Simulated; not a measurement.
**Cs on Au(111): change of the work function**

Aim: the work function of Au(111) at several coverages of Cs (fcc site), and the dipole that each adsorbate carries.

Calculated with an electronic-structure code; plane-wave DFT, PBE, built-in PAW.

### 1. Set-up

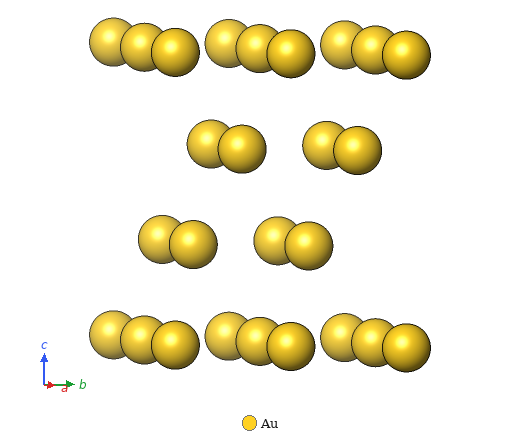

The cell as given, from the side, with the c axis up (gold yellow). 2×2×1 cells are drawn. Some periodic images of atoms are drawn too.

The cell holds 4 atoms: 4 Au. Cell: a = 2.885 Å, b = 2.885 Å, c = 25.067 Å, α = 90.0°, β = 90.0°, γ = 60.0°. Vacuum lies along c.

### 2. The clean slab

The bare slab comes first, as the zero from which every change is counted. The two lowest layers are held at bulk places and the upper ones relax. The dipole correction removes the false field that a one-sided slab makes across the periodic vacuum, so each face gets a flat vacuum level of its own.

File input.yaml:

```yaml
crystal:
  lattice:
    - [2.8849956672, 0.0, 0.0]
    - [1.4424978336, 2.4984795376, 0.0]
    - [0.0, 0.0, 25.0667672949]
  atoms:
    - { symbol: Au, position: [0.0, 0.0, 0.3590411118] }
    - { symbol: Au, position: [0.3333333333, 0.3333333333, 0.4530137039] }
    - { symbol: Au, position: [0.6666666667, 0.6666666667, 0.5469862961] }
    - { symbol: Au, position: [0.0, 0.0, 0.6409588882] }
kpoints:
  mp_grid: { grid: [12, 12, 1] }
hamiltonian:
  xc: pbe
scf:
  occupations: { method: fermi_dirac, width: 0.1 }
  convergence: { dr2_threshold: 1.0e-08 }
efield:
  axis: 3
  dipole_correction: true
  ramp_position: 0.97
  ramp_width: 0.06
relax:
  f_tol: 0.02
  max_steps: 60
  constraints: [{ sites: [0, 1] }]
output:
  write_potential: true
  write_density: true
  volumetric_format: npy
```

Launch:

```sh
> dft run input.yaml --threads 4 --pin off --max-ram 16384MiB --backend cpu --events-out ev --progress --plain --runs-dir out
```

Numbers of over 12 decimals in the logs are rounded to 6 here.

Log:

```text
Engine: dft, aarch64-unknown-linux-gnu
Pseudopotentials: kind: paw
Pseudopotential: Au, paw, valence charge 19, recommended cutoff 420 eV (normal), Au.paw
Functional definition: PBE
  parameter kappa = 0.804
  parameter beta = 0.066725
  exchange = pbe_x(kappa = kappa, mu = beta*pi^2/3)
  correlation = pbe_c(beta = beta)
Crystal: 4 atoms, lattice volume = 180.684 Å³
Basis set: ecut = 420 eV, 3551 PW (Γ), exchange–correlation on 40×40×360 points (8 copies of the dense FFT grid, shifted against one another)
Bands: 46, of which v1, the nominal top of the filled ones, is band 38 counted from 1 (37 counted from 0)
Symmetry: 6 space group operations
k-points: 19 of 144 (time reversal used)
Non-local potential: Au, projectors of the file, l = 0: 3, l = 1: 2, l = 2: 2, l = 3: 1
PAW form: soft (Blöchl's): semilocal exchange-correlation on the pseudo side does not see the compensation charge
PAW one-centre angular grid: Au, 590 points (default); XC on 64 Gauss nodes
Initial density: superposition of atomic densities (neutral atoms: chi_scale 0, normalization atom), corrected by the library's trained network
Initial wavefunctions: pseudopotential atomic-orbital guess
Functional: x = pbe(κ = 0.804, μ = 0.219515), c = pbe(β = 0.066725)
SCF iter   1: F=—  HF=-52596.643584 eV  |F-HF|=—  |Δ(HF+E_count)|=         —  Δρ=2.65e-3  dr2=1.90e-1  ethr=1.77e-3  p=0.000 e·Å  D=2.37e-14 V/Å  ΔV_dip=-0.00 eV  dr2_dipole=3.35e-8  V_vac-E_F(+/−)=4.66/4.66 eV  ⟨swp⟩=8.5  Hψ=3805  notcnv=0  defer=13
efield: sawtooth ramp at fractional position 0.9700 (set: `efield.ramp_position`, or a place that a band, a saddle search or an elastic batch's reference lends), width 0.0600; the density the first Hamiltonian is built on has a dipole p = 0.000 e·Å; the dipole correction subtracts the counter field D = 2.37e-14 V/Å, which shifts the + side's vacuum level by -0.00 eV against the − side's; the planar-averaged density in the ramp window peaks in size at 8.1e-6 e/Å³
preconditioner: auto → LDOS  [metal: Δε(μ)=0.172 eV  Ē_g=9.110 eV  σ=0.100 eV  W_gap=0.38  n_scr=18 (ndim 8)  ℏωp=18.3 eV  f_vac=0.579  D(μ)=1.84/eV (n_scr^D=10)  β→1.0]
SCF iter   2: F=—  HF=-52596.644385 eV  |F-HF|=—  |Δ(HF+E_count)|=   8.01e-4  Δρ=2.54e-3  dr2=2.99e-2  ethr=2.50e-4  p=-0.000 e·Å  D=-4.26e-5 V/Å  ΔV_dip=0.00 eV  dr2_dipole=1.06e-8  V_vac-E_F(+/−)=5.15/5.15 eV  ⟨swp⟩=2.2  Hψ=1469  notcnv=0  defer=30
SCF iter   3: F=—  HF=-52596.638968 eV  |F-HF|=—  |Δ(HF+E_count)|=   5.42e-3  Δρ=5.04e-4  dr2=1.80e-3  ethr=3.94e-5  p=-0.000 e·Å  D=-1.46e-5 V/Å  ΔV_dip=0.00 eV  dr2_dipole=1.40e-8  V_vac-E_F(+/−)=5.06/5.05 eV  ⟨swp⟩=2.0  Hψ=1309  notcnv=0  defer=30
SCF iter   4: F=—  HF=-52596.638909 eV  |F-HF|=—  |Δ(HF+E_count)|=   5.84e-5  Δρ=2.39e-4  dr2=4.64e-4  ethr=2.37e-6  p=-0.000 e·Å  D=-5.95e-6 V/Å  ΔV_dip=0.00 eV  dr2_dipole=7.80e-11  V_vac-E_F(+/−)=5.08/5.08 eV  ⟨swp⟩=2.3  Hψ=1444  notcnv=0  defer=30
SCF iter   5: F=—  HF=-52596.638839 eV  |F-HF|=—  |Δ(HF+E_count)|=   7.03e-5  Δρ=6.27e-5  dr2=1.28e-5  ethr=6.10e-7  p=-0.000 e·Å  D=-2.82e-6 V/Å  ΔV_dip=0.00 eV  dr2_dipole=2.92e-11  V_vac-E_F(+/−)=5.09/5.09 eV  ⟨swp⟩=2.1  Hψ=1264  notcnv=0  defer=30
SCF iter   6: F=—  HF=-52596.638844 eV  |F-HF|=—  |Δ(HF+E_count)|=   5.10e-6  Δρ=1.93e-5  dr2=5.64e-7  ethr=1.69e-8  p=-0.000 e·Å  D=-1.44e-6 V/Å  ΔV_dip=0.00 eV  dr2_dipole=5.84e-11  V_vac-E_F(+/−)=5.09/5.09 eV  ⟨swp⟩=3.1  Hψ=1625  notcnv=0  defer=30
SCF iter   7: F=—  HF=-52596.638889 eV  |F-HF|=—  |Δ(HF+E_count)|=   4.47e-5  Δρ=6.30e-6  dr2=5.34e-8  ethr=7.43e-10  p=-0.000 e·Å  D=-6.30e-7 V/Å  ΔV_dip=0.00 eV  dr2_dipole=1.48e-11  V_vac-E_F(+/−)=5.09/5.09 eV  ⟨swp⟩=2.1  Hψ=1289  notcnv=0  defer=30
SCF iter   8: F=-52596.638889 eV  HF=-52596.638889 eV  |F-HF|=8.84e-9  |Δ(HF+E_count)|=   2.57e-7  Δρ=1.33e-6  dr2=2.77e-9  ethr=1.32e-11  p=-0.000 e·Å  D=-8.92e-8 V/Å  ΔV_dip=0.00 eV  dr2_dipole=6.00e-13  V_vac-E_F(+/−)=5.09/5.09 eV  ⟨swp⟩=10.5  Hψ=6252  notcnv=0
SCF 1 converged in 8 iterations: F = -52596.638889 eV  dr2 = 2.77e-9
  greatest PAW one-centre occupation: 1.000 electrons in one spin orbital (limit 2), on the Au atom at site 0 (counted from 0), in its partial waves of l = 0
relax step   1: F+E_penalty+E_count = -52596.63888925 eV  Δ(F+E_penalty+E_count) = +0.000e0 eV  max|allowed force component| = 4.529e-1 eV/Å  Δτ_max = 0.0000 Å  (8 SCF iters, accepted)
Initial density: handed on by an earlier stage of this run
Initial wavefunctions: those handed on with the density
iter 1 solved again at ethr=6.60e-5 eV; its pass at ethr=3.10e-3 eV (dr2=5.02e-2 eV) is discarded
SCF iter   1: F=—  HF=-52596.690389 eV  |F-HF|=—  |Δ(HF+E_count)|=         —  Δρ=5.26e-3  dr2=5.37e-2  ethr=6.60e-5  p=0.000 e·Å  D=2.11e-6 V/Å  ΔV_dip=-0.00 eV  dr2_dipole=6.16e-4  V_vac-E_F(+/−)=5.11/5.11 eV  ⟨swp⟩=2.0  Hψ=3735  notcnv=0  defer=19
efield: sawtooth ramp at fractional position 0.9700 (set: `efield.ramp_position`, or a place that a band, a saddle search or an elastic batch's reference lends), width 0.0600; the density the first Hamiltonian is built on has a dipole p = 0.000 e·Å; the dipole correction subtracts the counter field D = 2.11e-6 V/Å, which shifts the + side's vacuum level by -0.00 eV against the − side's; the planar-averaged density in the ramp window peaks in size at 1.2e-5 e/Å³
preconditioner: auto → LDOS  [metal: Δε(μ)=0.042 eV  Ē_g=9.104 eV  σ=0.100 eV  W_gap=0.10  n_scr=18 (ndim 8)  ℏωp=18.3 eV  f_vac=0.572  D(μ)=2.06/eV (n_scr^D=10)  β→1.0]
SCF iter   2: F=—  HF=-52596.694778 eV  |F-HF|=—  |Δ(HF+E_count)|=   4.39e-3  Δρ=3.93e-3  dr2=9.20e-2  ethr=6.60e-5  p=0.004 e·Å  D=3.99e-3 V/Å  ΔV_dip=-0.10 eV  dr2_dipole=1.25e-2  V_vac-E_F(+/−)=4.99/5.09 eV  ⟨swp⟩=2.4  Hψ=1486  notcnv=0  defer=19
SCF iter   3: F=—  HF=-52596.676926 eV  |F-HF|=—  |Δ(HF+E_count)|=   1.79e-2  Δρ=6.43e-4  dr2=3.08e-3  ethr=6.60e-5  p=-0.002 e·Å  D=-1.74e-3 V/Å  ΔV_dip=0.04 eV  dr2_dipole=9.43e-4  V_vac-E_F(+/−)=5.14/5.10 eV  ⟨swp⟩=2.1  Hψ=1442  notcnv=0  defer=19
SCF iter   4: F=—  HF=-52596.676902 eV  |F-HF|=—  |Δ(HF+E_count)|=   2.43e-5  Δρ=3.74e-4  dr2=7.20e-4  ethr=4.05e-6  p=-0.002 e·Å  D=-2.42e-3 V/Å  ΔV_dip=0.06 eV  dr2_dipole=5.96e-5  V_vac-E_F(+/−)=5.15/5.09 eV  ⟨swp⟩=2.1  Hψ=1311  notcnv=0  defer=22
SCF iter   5: F=—  HF=-52596.676753 eV  |F-HF|=—  |Δ(HF+E_count)|=   1.49e-4  Δρ=7.00e-5  dr2=3.56e-5  ethr=9.47e-7  p=-0.003 e·Å  D=-3.00e-3 V/Å  ΔV_dip=0.08 eV  dr2_dipole=5.36e-6  V_vac-E_F(+/−)=5.17/5.09 eV  ⟨swp⟩=2.1  Hψ=1300  notcnv=0  defer=22
[...]
efield: sawtooth ramp at fractional position 0.9700 (set: `efield.ramp_position`, or a place that a band, a saddle search or an elastic batch's reference lends), width 0.0600; the density the first Hamiltonian is built on has a dipole p = -0.003 e·Å; the dipole correction subtracts the counter field D = -2.99e-3 V/Å, which shifts the + side's vacuum level by +0.08 eV against the − side's; the planar-averaged density in the ramp window peaks in size at 1.1e-5 e/Å³
preconditioner: auto → LDOS  [metal: Δε(μ)=0.030 eV  Ē_g=9.090 eV  σ=0.100 eV  W_gap=0.07  n_scr=18 (ndim 8)  ℏωp=18.3 eV  f_vac=0.571  D(μ)=2.08/eV (n_scr^D=10)  β→1.0]
SCF iter   2: F=—  HF=-52596.680183 eV  |F-HF|=—  |Δ(HF+E_count)|=   3.19e-5  Δρ=1.03e-3  dr2=4.91e-3  ethr=7.51e-6  p=-0.001 e·Å  D=-1.07e-3 V/Å  ΔV_dip=0.03 eV  dr2_dipole=1.07e-3  V_vac-E_F(+/−)=5.12/5.09 eV  ⟨swp⟩=2.3  Hψ=1669  notcnv=0  defer=32
SCF iter   3: F=—  HF=-52596.679185 eV  |F-HF|=—  |Δ(HF+E_count)|=   9.98e-4  Δρ=1.75e-4  dr2=8.20e-5  ethr=6.46e-6  p=-0.003 e·Å  D=-2.60e-3 V/Å  ΔV_dip=0.07 eV  dr2_dipole=9.63e-6  V_vac-E_F(+/−)=5.16/5.09 eV  ⟨swp⟩=2.0  Hψ=1319  notcnv=0  defer=32
SCF iter   4: F=—  HF=-52596.679167 eV  |F-HF|=—  |Δ(HF+E_count)|=   1.78e-5  Δρ=6.40e-5  dr2=1.93e-5  ethr=1.08e-7  p=-0.003 e·Å  D=-2.59e-3 V/Å  ΔV_dip=0.06 eV  dr2_dipole=7.14e-6  V_vac-E_F(+/−)=5.15/5.09 eV  ⟨swp⟩=3.1  Hψ=1610  notcnv=0  defer=32
SCF iter   5: F=—  HF=-52596.679194 eV  |F-HF|=—  |Δ(HF+E_count)|=   2.68e-5  Δρ=3.22e-5  dr2=5.78e-6  ethr=2.54e-8  p=-0.003 e·Å  D=-2.71e-3 V/Å  ΔV_dip=0.07 eV  dr2_dipole=1.92e-6  V_vac-E_F(+/−)=5.16/5.09 eV  ⟨swp⟩=2.3  Hψ=1097  notcnv=0  defer=32
SCF iter   6: F=—  HF=-52596.679242 eV  |F-HF|=—  |Δ(HF+E_count)|=   4.82e-5  Δρ=7.79e-6  dr2=3.31e-7  ethr=7.61e-9  p=-0.003 e·Å  D=-2.76e-3 V/Å  ΔV_dip=0.07 eV  dr2_dipole=1.31e-7  V_vac-E_F(+/−)=5.16/5.09 eV  ⟨swp⟩=2.6  Hψ=1366  notcnv=0  defer=32
SCF iter   7: F=-52596.679242 eV  HF=-52596.679242 eV  |F-HF|=2.74e-8  |Δ(HF+E_count)|=   1.23e-9  Δρ=2.02e-6  dr2=8.87e-9  ethr=1.32e-11  p=-0.003 e·Å  D=-2.78e-3 V/Å  ΔV_dip=0.07 eV  dr2_dipole=7.36e-10  V_vac-E_F(+/−)=5.16/5.09 eV  ⟨swp⟩=8.9  Hψ=6680  notcnv=0
SCF 3 converged in 7 iterations: F = -52596.679242 eV  dr2 = 8.87e-9
relax step   3: F+E_penalty+E_count = -52596.67924179 eV  Δ(F+E_penalty+E_count) = -2.442e-3 eV  max|allowed force component| = 3.338e-2 eV/Å  Δτ_max = 0.0445 Å  (7 SCF iters, accepted)
SCF iter   1: F=—  HF=-52596.679325 eV  |F-HF|=—  |Δ(HF+E_count)|=         —  Δρ=2.15e-4  dr2=1.30e-4  ethr=1.62e-6  p=-0.003 e·Å  D=-2.78e-3 V/Å  ΔV_dip=0.07 eV  dr2_dipole=2.24e-5  V_vac-E_F(+/−)=5.16/5.09 eV  ⟨swp⟩=3.0  Hψ=1833  notcnv=0  defer=33
efield: sawtooth ramp at fractional position 0.9700 (set: `efield.ramp_position`, or a place that a band, a saddle search or an elastic batch's reference lends), width 0.0600; the density the first Hamiltonian is built on has a dipole p = -0.003 e·Å; the dipole correction subtracts the counter field D = -2.78e-3 V/Å, which shifts the + side's vacuum level by +0.07 eV against the − side's; the planar-averaged density in the ramp window peaks in size at 1.2e-5 e/Å³
preconditioner: auto → LDOS  [metal: Δε(μ)=0.025 eV  Ē_g=9.092 eV  σ=0.100 eV  W_gap=0.06  n_scr=18 (ndim 8)  ℏωp=18.3 eV  f_vac=0.571  D(μ)=2.08/eV (n_scr^D=10)  β→1.0]
SCF iter   2: F=—  HF=-52596.679299 eV  |F-HF|=—  |Δ(HF+E_count)|=   2.61e-5  Δρ=1.39e-4  dr2=8.08e-5  ethr=1.71e-7  p=-0.003 e·Å  D=-3.01e-3 V/Å  ΔV_dip=0.08 eV  dr2_dipole=1.09e-5  V_vac-E_F(+/−)=5.17/5.09 eV  ⟨swp⟩=2.6  Hψ=1757  notcnv=0  defer=33
SCF iter   3: F=—  HF=-52596.679293 eV  |F-HF|=—  |Δ(HF+E_count)|=   5.89e-6  Δρ=2.59e-5  dr2=1.41e-6  ethr=1.06e-7  p=-0.003 e·Å  D=-2.83e-3 V/Å  ΔV_dip=0.07 eV  dr2_dipole=1.27e-7  V_vac-E_F(+/−)=5.16/5.09 eV  ⟨swp⟩=2.0  Hψ=1266  notcnv=0  defer=33
SCF iter   4: F=—  HF=-52596.679345 eV  |F-HF|=—  |Δ(HF+E_count)|=   5.24e-5  Δρ=7.47e-6  dr2=1.30e-7  ethr=1.86e-9  p=-0.003 e·Å  D=-2.85e-3 V/Å  ΔV_dip=0.07 eV  dr2_dipole=3.26e-9  V_vac-E_F(+/−)=5.16/5.09 eV  ⟨swp⟩=2.8  Hψ=1607  notcnv=0  defer=33
SCF iter   5: F=-52596.679345 eV  HF=-52596.679345 eV  |F-HF|=1.63e-8  |Δ(HF+E_count)|=   1.80e-9  Δρ=1.58e-6  dr2=5.83e-9  ethr=1.32e-11  p=-0.003 e·Å  D=-2.84e-3 V/Å  ΔV_dip=0.07 eV  dr2_dipole=1.44e-10  V_vac-E_F(+/−)=5.16/5.09 eV  ⟨swp⟩=8.5  Hψ=6508  notcnv=0
SCF 4 converged in 5 iterations: F = -52596.679345 eV  dr2 = 5.83e-9
relax step   4: F+E_penalty+E_count = -52596.67934504 eV  Δ(F+E_penalty+E_count) = -1.032e-4 eV  max|allowed force component| = 3.321e-4 eV/Å  Δτ_max = 0.0072 Å  (5 SCF iters, accepted)
NSCF: frozen V_eff on 19 k-points
the band table was solved once a step of the walk had ended and its energy, with any forces and stress, was formed, with the checks that follow a solve (4848 applications of the Hamiltonian). They found nothing against the state; the energy, forces and stress were not computed again (output.eigenvalues in the input reference)
WARN: The input density's exchange-correlation potential varies sharply where the density is thin. Do not read a vacuum level from v_tot or v_xc, or from such a field of the output density. On a cell that repeats whose density bears no net charge and no dipole along the vacuum's axis use v_es (v_loc + v_h of the components); under efield.dipole_correction with no amplitude use v_es + v_field, which holds any external [...]
SCF converged after 5 iterations
Free energy (F): -52596.679345 eV
Harris-Foulkes:  -52596.679345 eV  (|F-HF|=1.63e-8)
Internal energy: -52596.616976 eV  (E = F + TS)
E sigma→0 (E₀):  -52596.648161 eV
Entropy (-TS):   -0.062369 eV (-15.592 meV/atom)
Fermi energy:    4.576791 eV
Dipole field:    D = -0.002861 V/Å  (p = -0.002856 e·Å, saw-weighted, corrected)
Work function:   Φ+ = 5.1611 eV   Φ− = 5.0894 eV
Levels:          The Fermi level and band energies are counted from a zero that moves with the ramp; work functions are not
--- Per-component energies (eV) ---
  E_band       = -2028.269013
  E_kinetic    = 2417.174752
  E_local      = -123812.545826  (includes V_loc(G=0)·N_el)
  E_nonlocal   = 297.482365
  E_hartree    = 60807.441548
  E_xc         = -909.996381
  E_vxc        = -1098.008811  (∫ρ·V_xc dr)
  E_paw        = -38827.364877  (= ΣΔE_a)
  E_vpaw       = -1447.265217  (= ΣTr[D̂ρ^β])
  E_aug_tail   = 0.005791  (compensation charges beyond the density's cutoff)
  E_efield     = 0.000004  (sawtooth field / dipole correction)
  E_vefield    = 0.016680  (∫n·V_field dr)
  E_ewald      = 47431.185648
  E_smearing   = -0.062369  (= −TS)
  E_closure    = 0.000000  (closes the sum)
  Σ components = -52596.679345   (vs F -52596.679345, Δ=0.00e0)
--- Forces (eV/Å), atoms counted from 1 ---
  atom   1  Au    -0.00000000     0.00000000    -0.46100368
  atom   2  Au     0.00000000    -0.00000000     0.46099689
  atom   3  Au     0.00000000    -0.00000000    -0.00028474
  atom   4  Au     0.00000000    -0.00000000     0.00033215
  max |Σ_I F_I| component: 4.06e-5 eV/Å
--- Band table (eV; the first three rows and the last of 19) ---
  k-point 0: bands = [... 34 lower, 1.7691, 2.2535, 2.2535, 2.5120, 2.5120, 3.2454, 4.5875, 8.8871, ... 4 higher]
  k-point 1: bands = [... 34 lower, 1.7913, 1.9875, 2.2470, 2.3346, 2.5176, 3.6533, 5.1813, 8.9999, ... 4 higher]
  k-point 2: bands = [... 34 lower, 1.7371, 1.7451, 2.2250, 2.5297, 2.6213, 4.3338, 6.3960, 9.3547, ... 4 higher]
  k-point 18: bands = [... 34 lower, 2.3516, 2.3787, 7.4935, 7.5162, 7.5524, 8.1112, 9.4211, 9.4522, ... 4 higher]
--- Relaxed structure (4 steps of the walk, 4 accepted, 0 SCFs on fresh bases) ---
  F+E_penalty+E_count = -52596.67934504 eV   max|allowed force component| = 3.321e-4 eV/Å
  atoms:
    - { symbol: Au, position: [0.0, 0.0, 0.359041] }
    - { symbol: Au, position: [0.333333, 0.333333, 0.453014] }
    - { symbol: Au, position: [0.666667, 0.666667, 0.550234] }
    - { symbol: Au, position: [1.4451660324752276e-17, 0, 0.649948] }
```

Run time: 15 s. Hardware: 4 threads of Arm Neoverse V1, shared host; peak memory 0.51 GiB; 57 s of CPU time.

Relaxation path:

```tsv
step	energy less that of the first step (eV)	largest force component (eV/Å)
1	0.0000	0.4529
2	-0.0379	0.1601
3	-0.0404	0.0334
4	-0.0405	0.0003
```

The run keeps the 6 symmetry operations that it works with, so distortions that break them were not tested.

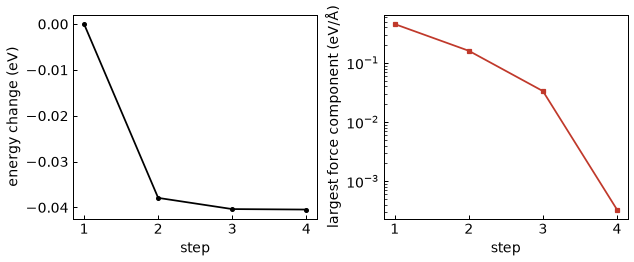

Energy and largest force along the relaxation.

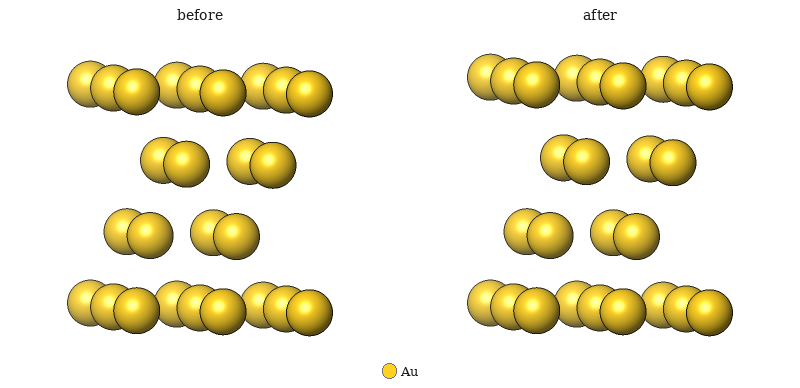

Before and after, at one scale.

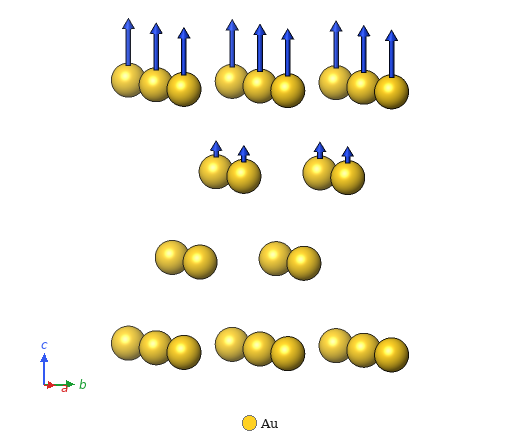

Displacements in the relaxation, exaggerated; the longest in the cell stands for 0.23 Å. 2×2×1 cells are drawn. Some periodic images of atoms are drawn too.

The atoms that moved most (Å):

```tsv
atom	dx	dy	dz	length
Au4	0.000	0.000	0.225	0.225
Au3	0.000	0.000	0.081	0.081
```

Final coordinates:

```xyz
4
Lattice="2.8850 0.0000 0.0000 1.4425 2.4985 0.0000 0.0000 0.0000 25.0668" Properties=species:S:1:pos:R:3
Au    0.0000    0.0000    9.0000
Au    1.4425    0.8328   11.3556
Au    2.8850    1.6657   13.7926
Au    0.0000    0.0000   16.2921
```

Numbers from this step:

```
energy at zero smearing        : -52596.6482 eV
work function, upper face      : 5.161 eV
work function, lower face      : 5.089 eV
dipole along the normal        : -0.002856 e·Å
step between the vacuum levels : 0.07171 eV
```

Running mean over 2.356 Å of the planar mean; the ramp of the sawtooth is left out. Electron's electrostatic potential energy less the Fermi level against z:

```tsv
z (Å)	electron's electrostatic potential energy less the Fermi level (eV)
4	5.09
5	5.09
6	5.03
7	4.02
8	-3.47
9	-8.30
10	-8.66
11	-8.73
12	-8.28
13	-8.13
14	-8.47
15	-7.31
16	-8.13
17	-5.77
18	2.69
19	5.02
20	5.15
21	5.16
22	5.16
```

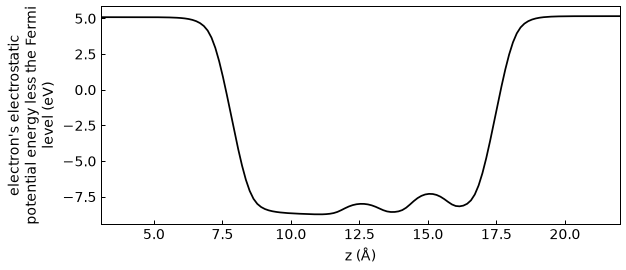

Electron's electrostatic potential energy less the Fermi level against z.

The relaxation took 4 steps and lowered the energy by 0.040 eV; the largest force on the free atoms ends at 3.3e-4 eV/Å.

The work function of the upper face is 5.16 eV.

(Continued in part 2 of 3.)

[Logs are printed without paths, hosts, clocks, repeated set-up lines and the standing remarks that a program may print on its own settings, such as how far it seeks lower states.]

[Hosts, paths, dates, database ids (printed as entryN), source tags and the programs' standing remarks are cut or masked in the printed files.]

[Maps of the electrostatic potential energy from the program leave out the sawtooth potential of an applied field or a dipole correction, so their vacuum need not be flat; planar profiles and work functions include it.]
